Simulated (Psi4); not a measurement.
P₂H₄: molecular dynamics (part 1 of 2)

- system: P₂H₄
- method: HF/cc-pVTZ, RHF (Psi4 1.11)

The geometry comes from this level: GFN2-xTB.

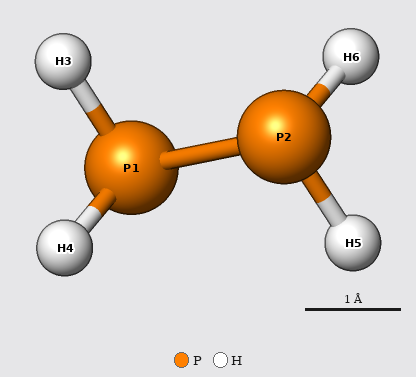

The structure as given in the input (ball-and-stick view, seen at a tilt; atoms are numbered from 1 in the order of the input). Bond lengths as drawn: H–P 1.40 Å and P–P 2.15 Å.

**Input (run_ase.py)**
```python
import numpy as np
from ase.calculators.psi4 import Psi4
from ase import Atoms
from ase import units
from ase.md.velocitydistribution import MaxwellBoltzmannDistribution, Stationary
from ase.md.verlet import VelocityVerlet

mol = Atoms(['P', 'P', 'H', 'H', 'H', 'H'], positions=[
    [-0.283120, -0.174900, -1.025310],
    [0.283570, 0.173040, 1.022920],
    [-1.638040, 0.064280, -0.786220],
    [-0.441740, -1.549570, -0.845880],
    [1.639250, -0.062150, 0.789640],
    [0.440080, 1.549300, 0.844850],
])
calc = Psi4(atoms=mol, method='scf', basis='cc-pVTZ', memory='1600MB', num_threads=1, charge=0, multiplicity=1, label='calc', reference='rhf')
mol.calc = calc

MaxwellBoltzmannDistribution(mol, temperature_K=600.0, rng=np.random.default_rng(367))
Stationary(mol)
dyn = VelocityVerlet(mol, 0.5 * units.fs)
def show():
    ep, ek = mol.get_potential_energy(), mol.get_kinetic_energy()
    print(f'step {dyn.nsteps:3d}  Epot {ep:14.6f}  Ekin {ek:9.6f}  Etot {ep + ek:14.6f} eV  T {mol.get_temperature():7.1f} K')
dyn.attach(show)
dyn.run(40)
```

Hardware: 1 thread of Intel Xeon @ 2.50GHz (Skylake/Cascade Lake), 192 GiB of memory available, shared host.

Launch command:
```bash
python run_ase.py
```

**The program's output**
```
gradient() will perform analytic gradient computation.

   => Loading Basis Set <=

    Name: CC-PVTZ
    Role: ORBITAL
    Keyword: BASIS

         ---------------------------------------------------------
                                   SCF
                              RHF Reference
                        1 Threads,   1525 MiB Core
         ---------------------------------------------------------

  ==> Geometry <==

    Molecular point group: c1
    Full point group: C1

    Geometry (in Angstrom), charge = 0, multiplicity = 1:

       Center              X                  Y                   Z               Mass
    ------------   -----------------  -----------------  -----------------  -----------------
         P           -0.334353074110    -0.272674666829    -0.980947654159    30.973761998420
         P            0.333850488338     0.262508053038     0.976291059689    30.973761998420
         H           -1.614175917596     0.332315644741    -0.863658212745     1.007825032230
         H           -0.638354792548    -1.613615840324    -0.581363076938     1.007825032230
         H            1.714537367846    -0.071907032908     0.826953550706     1.007825032230
         H            0.553439448102     1.665660547112     0.761180128757     1.007825032230

  Running in c1 symmetry.

  Rotational constants: A =      2.15338  B =      0.21002  C =      0.20638 [cm^-1]
  Rotational constants: A =  64556.56023  B =   6296.11449  C =   6187.11728 [MHz]
  Nuclear repulsion =   90.834396074234988

  Charge       = 0
  Multiplicity = 1
  Electrons    = 34
  Nalpha       = 17
  Nbeta        = 17

  ==> Algorithm <==

  SCF Algorithm Type is DF.
  DIIS enabled.
  MOM disabled.
  Fractional occupation disabled.
  Guess Type is SAD.
  Energy threshold   = 1.00e-08
  Density threshold  = 1.00e-08
  Integral threshold = 1.00e-12

  ==> Primary Basis <==

  Basis Set: CC-PVTZ
    Blend: CC-PVTZ
    Number of shells: 48
    Number of basis functions: 124
    Number of Cartesian functions: 138
    Spherical Harmonics?: true
    Max angular momentum: 3

   => Loading Basis Set <=

    Name: (CC-PVTZ AUX)
    Role: JKFIT
    Keyword: DF_BASIS_SCF

  ==> Integral Setup <==

  DFHelper Memory: AOs need 0.045 GiB; user supplied 1.118 GiB.
  SCF_SUBTYPE=INCORE selected. In-core MEM_DF algorithm will be used.
  Using in-core AOs.

  ==> MemDFJK: Density-Fitted J/K Matrices <==

    J tasked:                   Yes
    K tasked:                   Yes
    wK tasked:                   No
    Memory [MiB]:              1144
    Algorithm:                 Core
    Schwarz Cutoff:           1E-12
    Mask sparsity (%):       0.4683
    Fitting Condition:        1E-10

   => Auxiliary Basis Set <=

  Basis Set: (CC-PVTZ AUX)
    Blend: CC-PVTZ-JKFIT
    Number of shells: 114
    Number of basis functions: 362
    Number of Cartesian functions: 430
    Spherical Harmonics?: true
    Max angular momentum: 4

  Minimum eigenvalue in the overlap matrix is 2.5840340674E-03.
  Reciprocal condition number of the overlap matrix is 4.8126656617E-04.
    Using symmetric orthogonalization.

  ==> Pre-Iterations <==

  SCF Guess: Superposition of Atomic Densities via on-the-fly atomic UHF (no occupation information).

   -------------------------
    Irrep   Nso     Nmo
   -------------------------
     A        124     124
   -------------------------
    Total     124     124
   -------------------------

  ==> Iterations <==

                           Total Energy        Delta E     RMS |[F,P]|

   @DF-RHF iter SAD:  -683.44800030324848   -6.83448e+02   0.00000e+00
   @DF-RHF iter   1:  -683.77114149324336   -3.23141e-01   1.84227e-03 DIIS/ADIIS
   @DF-RHF iter   2:  -683.81419676658163   -4.30553e-02   5.71898e-04 DIIS/ADIIS
   @DF-RHF iter   3:  -683.81892749398389   -4.73073e-03   2.00744e-04 DIIS/ADIIS
   @DF-RHF iter   4:  -683.82004312770664   -1.11563e-03   4.35067e-05 DIIS
   @DF-RHF iter   5:  -683.82008609084323   -4.29631e-05   1.02126e-05 DIIS
   @DF-RHF iter   6:  -683.82008891146870   -2.82063e-06   2.08367e-06 DIIS
   @DF-RHF iter   7:  -683.82008904204417   -1.30575e-07   5.54283e-07 DIIS
   @DF-RHF iter   8:  -683.82008905242787   -1.03837e-08   1.74615e-07 DIIS
   @DF-RHF iter   9:  -683.82008905354235   -1.11447e-09   6.04106e-08 DIIS
   @DF-RHF iter  10:  -683.82008905367331   -1.30967e-10   1.79107e-08 DIIS
   @DF-RHF iter  11:  -683.82008905368650   -1.31877e-11   2.57658e-09 DIIS
  Energy and wave function converged.

  ==> Post-Iterations <==

    Orbital Energies [Eh]
    ---------------------

    Doubly Occupied:

       1A    -79.950608     2A    -79.948246     3A     -7.494292
       4A     -7.491756     5A     -5.387681     6A     -5.387539
       7A     -5.386700     8A     -5.385068     9A     -5.385004
      10A     -5.384032    11A     -0.916618    12A     -0.771560
      13A     -0.564956    14A     -0.504317    15A     -0.472139
      16A     -0.442770    17A     -0.328925

    Virtual:

      18A      0.115628    19A      0.130188    20A      0.141975
      21A      0.154219    22A      0.174892    23A      0.279291
      24A      0.284500    25A      0.322543    26A      0.347718
      27A      0.354444    28A      0.367894    29A      0.375900
      30A      0.425087    31A      0.437699    32A      0.480973
      33A      0.485736    34A      0.523850    35A      0.530980
      36A      0.581653    37A      0.630714    38A      0.683112
      39A      0.707264    40A      0.721574    41A      0.755920
      42A      0.769761    43A      0.814260    44A      0.954459
      45A      0.974954    46A      0.979934    47A      1.024740
      48A      1.068990    49A      1.113623    50A      1.119420
      51A      1.151954    52A      1.199090    53A      1.264239
      54A      1.330109    55A      1.376777    56A      1.413837
      57A      1.477506    58A      1.483983    59A      1.525534
      60A      1.539380    61A      1.600053    62A      1.632477
      63A      1.645947    64A      1.668971    65A      1.707665
      66A      1.720466    67A      1.735152    68A      1.761321
      69A      1.800904    70A      1.834664    71A      1.854030
      72A      1.898984    73A      1.927875    74A      1.964894
      75A      1.973482    76A      2.037464    77A      2.091474
      78A      2.135213    79A      2.251172    80A      2.330851
      81A      2.385165    82A      2.497816    83A      2.544027
      84A      2.691837    85A      2.706679    86A      2.917906
      87A      2.949351    88A      3.063507    89A      3.139931
      90A      3.281575    91A      3.469227    92A      3.484328
      93A      3.503472    94A      3.585375    95A      3.599045
      96A      3.633888    97A      3.661781    98A      3.708869
      99A      3.832942   100A      3.873440   101A      3.917648
     102A      3.942292   103A      3.978836   104A      3.990045
     105A      4.028255   106A      4.042570   107A      4.064128
     108A      4.134562   109A      4.179453   110A      4.231049
     111A      4.247796   112A      4.291015   113A      4.318316
     114A      4.366358   115A      4.437220   116A      4.480011
     117A      4.490898   118A      4.513609   119A      4.586962
     120A      4.658587   121A      5.042256   122A      5.062838
     123A      5.788138   124A      5.947683

    Final Occupation by Irrep:
              A
    DOCC [    17 ]
    NA   [    17 ]
    NB   [    17 ]

  @DF-RHF Final Energy:  -683.82008905368650

   => Energetics <=

    Nuclear Repulsion Energy =             90.8343960742349879
    One-Electron Energy =               -1126.9045491372505694
    Two-Electron Energy =                 352.2500640093290940
    Total Energy =                       -683.8200890536865018

Computation Completed

Properties will be evaluated at   0.000000,   0.000000,   0.000000 [a0]

Properties computed using the SCF density matrix

 Multipole Moments:

 ------------------------------------------------------------------------------------
     Multipole            Electronic (a.u.)      Nuclear  (a.u.)        Total (a.u.)
 ------------------------------------------------------------------------------------

 L = 1.  Multiply by 2.5417464519 to convert [e a0] to [Debye]
 Dipole X            :         -0.0669064            0.0149427           -0.0519637
 Dipole Y            :         -0.2749375            0.3022695            0.0273319
 Dipole Z            :         -0.1679224            0.1384479           -0.0294745
 Magnitude           :                                                    0.0656963

 ------------------------------------------------------------------------------------

	total time  =          1 seconds =       0.02 minutes

         ------------------------------------------------------------
                                   SCF GRAD
         ------------------------------------------------------------

  ==> Geometry <==

    Molecular point group: c1
    Full point group: C1

    Geometry (in Angstrom), charge = 0, multiplicity = 1:

       Center              X                  Y                   Z               Mass
    ------------   -----------------  -----------------  -----------------  -----------------
         P           -0.334353074110    -0.272674666829    -0.980947654159    30.973761998420
         P            0.333850488338     0.262508053038     0.976291059689    30.973761998420
         H           -1.614175917596     0.332315644741    -0.863658212745     1.007825032230
         H           -0.638354792548    -1.613615840324    -0.581363076938     1.007825032230
         H            1.714537367846    -0.071907032908     0.826953550706     1.007825032230
         H            0.553439448102     1.665660547112     0.761180128757     1.007825032230

  Nuclear repulsion =   90.834396074234988

  ==> Basis Set <==

  Basis Set: CC-PVTZ
    Blend: CC-PVTZ
    Number of shells: 48
    Number of basis functions: 124
    Number of Cartesian functions: 138
    Spherical Harmonics?: true
    Max angular momentum: 3

  ==> DFJKGrad: Density-Fitted SCF Gradients <==

    Gradient:                    1
    J tasked:                  Yes
    K tasked:                  Yes
    wK tasked:                  No
    Integrals threads:           1
    Memory [MiB]:             1144
    Schwarz Cutoff:          1E-12
    Fitting Condition:       1E-10

   => Auxiliary Basis Set <=

  Basis Set: (CC-PVTZ AUX)
    Blend: CC-PVTZ-JKFIT
    Number of shells: 114
    Number of basis functions: 362
    Number of Cartesian functions: 430
    Spherical Harmonics?: true
    Max angular momentum: 4

  -Total Gradient:
     Atom            X                  Y                   Z
    ------   -----------------  -----------------  -----------------
       1        0.005174461638     0.010974921701     0.026061877481
       2       -0.020211509458    -0.020249492530    -0.031191266256
       3       -0.002221000525     0.008741096514    -0.002129210025
       4        0.005744162263    -0.010324684798     0.005482823489
       5        0.008477594160    -0.000289747607     0.001119342007
       6        0.003036291923     0.011147906721     0.000656433303

	total time  =          2 seconds =       0.03 minutes
```

**Standard output**
```
step   0  Epot  -18607.748323  Ekin  0.585540  Etot  -18607.162782 eV  T   755.0 K
step   1  Epot  -18607.735163  Ekin  0.572349  Etot  -18607.162814 eV  T   738.0 K
step   2  Epot  -18607.718015  Ekin  0.555195  Etot  -18607.162819 eV  T   715.9 K
step   3  Epot  -18607.696835  Ekin  0.534037  Etot  -18607.162798 eV  T   688.6 K
step   4  Epot  -18607.671994  Ekin  0.509239  Etot  -18607.162755 eV  T   656.6 K
step   5  Epot  -18607.644208  Ekin  0.481510  Etot  -18607.162698 eV  T   620.9 K
step   6  Epot  -18607.614420  Ekin  0.451786  Etot  -18607.162634 eV  T   582.5 K
step   7  Epot  -18607.583680  Ekin  0.421110  Etot  -18607.162570 eV  T   543.0 K
step   8  Epot  -18607.553036  Ekin  0.390525  Etot  -18607.162512 eV  T   503.5 K
step   9  Epot  -18607.523439  Ekin  0.360976  Etot  -18607.162463 eV  T   465.4 K
step  10  Epot  -18607.495669  Ekin  0.333239  Etot  -18607.162430 eV  T   429.7 K
step  11  Epot  -18607.470270  Ekin  0.307858  Etot  -18607.162413 eV  T   396.9 K
step  12  Epot  -18607.447514  Ekin  0.285101  Etot  -18607.162414 eV  T   367.6 K
step  13  Epot  -18607.427387  Ekin  0.264957  Etot  -18607.162430 eV  T   341.6 K
step  14  Epot  -18607.409626  Ekin  0.247169  Etot  -18607.162457 eV  T   318.7 K
step  15  Epot  -18607.393816  Ekin  0.231331  Etot  -18607.162486 eV  T   298.3 K
step  16  Epot  -18607.379530  Ekin  0.217026  Etot  -18607.162504 eV  T   279.8 K
step  17  Epot  -18607.366500  Ekin  0.203997  Etot  -18607.162503 eV  T   263.0 K
step  18  Epot  -18607.354776  Ekin  0.192299  Etot  -18607.162476 eV  T   247.9 K
step  19  Epot  -18607.344807  Ekin  0.182383  Etot  -18607.162425 eV  T   235.2 K
step  20  Epot  -18607.337422  Ekin  0.175062  Etot  -18607.162360 eV  T   225.7 K
step  21  Epot  -18607.333652  Ekin  0.171354  Etot  -18607.162298 eV  T   220.9 K
step  22  Epot  -18607.334465  Ekin  0.172206  Etot  -18607.162259 eV  T   222.0 K
step  23  Epot  -18607.340463  Ekin  0.178205  Etot  -18607.162258 eV  T   229.8 K
step  24  Epot  -18607.351664  Ekin  0.189366  Etot  -18607.162298 eV  T   244.2 K
step  25  Epot  -18607.367441  Ekin  0.205072  Etot  -18607.162370 eV  T   264.4 K
step  26  Epot  -18607.386668  Ekin  0.224212  Etot  -18607.162456 eV  T   289.1 K
step  27  Epot  -18607.407985  Ekin  0.245449  Etot  -18607.162536 eV  T   316.5 K
step  28  Epot  -18607.430111  Ekin  0.267515  Etot  -18607.162596 eV  T   344.9 K
step  29  Epot  -18607.452086  Ekin  0.289458  Etot  -18607.162628 eV  T   373.2 K
step  30  Epot  -18607.473383  Ekin  0.310750  Etot  -18607.162632 eV  T   400.7 K
step  31  Epot  -18607.493898  Ekin  0.331281  Etot  -18607.162617 eV  T   427.2 K
step  32  Epot  -18607.513852  Ekin  0.351261  Etot  -18607.162591 eV  T   452.9 K
step  33  Epot  -18607.533652  Ekin  0.371091  Etot  -18607.162561 eV  T   478.5 K
step  34  Epot  -18607.553765  Ekin  0.391231  Etot  -18607.162535 eV  T   504.4 K
step  35  Epot  -18607.574615  Ekin  0.412099  Etot  -18607.162516 eV  T   531.4 K
step  36  Epot  -18607.596494  Ekin  0.433985  Etot  -18607.162509 eV  T   559.6 K
step  37  Epot  -18607.619499  Ekin  0.456982  Etot  -18607.162517 eV  T   589.2 K
step  38  Epot  -18607.643481  Ekin  0.480939  Etot  -18607.162541 eV  T   620.1 K
step  39  Epot  -18607.668015  Ekin  0.505433  Etot  -18607.162582 eV  T   651.7 K
step  40  Epot  -18607.692414  Ekin  0.529779  Etot  -18607.162636 eV  T   683.1 K
```

**Trajectory as extended XYZ (Å, eV, eV/Å), 34 of the 41 frames kept, from step=0 to step=40**
```
6
Properties=species:S:1:pos:R:3:forces:R:3 step=0 energy=-18607.74847
P    -0.2831   -0.1749   -1.0253   -0.3276  -0.1840  -1.0123
P     0.2836    0.1730    1.0229    0.3162   0.2185   1.0237
H    -1.6380    0.0643   -0.7862   -0.3498   0.1785  -0.1314
H    -0.4417   -1.5496   -0.8459    0.0616  -0.4059  -0.1446
H     1.6393   -0.0621    0.7896    0.3689  -0.1853   0.1188
H     0.4401    1.5493    0.8448   -0.0693   0.3782   0.1459
6
Properties=species:S:1:pos:R:3:forces:R:3 step=1 energy=-18607.73532
P    -0.2824   -0.1762   -1.0202   -0.4569  -0.3814  -1.1530
P     0.2834    0.1744    1.0169    0.2775   0.3496   1.2372
H    -1.6375    0.0638   -0.7792   -0.3374   0.2096  -0.1462
H    -0.4558   -1.5550   -0.8294    0.1160  -0.2456  -0.1691
H     1.6341   -0.0675    0.7853    0.4652  -0.1761   0.1095
H     0.4401    1.5576    0.8529   -0.0644   0.2439   0.1217
6
Properties=species:S:1:pos:R:3:forces:R:3 step=2 energy=-18607.71817
P    -0.2817   -0.1774   -1.0152   -0.6055  -0.5810  -1.2930
P     0.2833    0.1758    1.0111    0.2641   0.4871   1.4529
H    -1.6378    0.0638   -0.7725   -0.3061   0.2342  -0.1631
H    -0.4696   -1.5611   -0.8133    0.1718  -0.0762  -0.1955
H     1.6301   -0.0733    0.7812    0.5352  -0.1612   0.1036
H     0.4399    1.5665    0.8613   -0.0594   0.0971   0.0951
6
Properties=species:S:1:pos:R:3:forces:R:3 step=4 energy=-18607.67215
P    -0.2805   -0.1802   -1.0055   -0.9422  -0.9462  -1.5750
P     0.2832    0.1787    0.9996    0.3277   0.7450   1.8870
H    -1.6404    0.0655   -0.7603   -0.1967   0.2643  -0.2005
H    -0.4958   -1.5733   -0.7826    0.2798   0.2470  -0.2483
H     1.6260   -0.0861    0.7739    0.5780  -0.1117   0.1042
H     0.4392    1.5847    0.8786   -0.0466  -0.1984   0.0326
6
Properties=species:S:1:pos:R:3:forces:R:3 step=5 energy=-18607.64436
P    -0.2799   -0.1816   -1.0008   -1.1189  -1.0968  -1.7192
P     0.2832    0.1802    0.9941    0.4061   0.8502   2.1035
H    -1.6425    0.0673   -0.7549   -0.1258   0.2707  -0.2197
H    -0.5079   -1.5787   -0.7681    0.3284   0.3841  -0.2721
H     1.6260   -0.0929    0.7705    0.5481  -0.0766   0.1109
H     0.4387    1.5932    0.8874   -0.0380  -0.3316  -0.0034
```

Run time: the Psi4 run behind this (6 atoms in its input) took 2.5 min (wall time) on one thread of Intel Xeon Platinum 8259CL (Skylake/Cascade Lake). The machine was shared, so the time is rough.
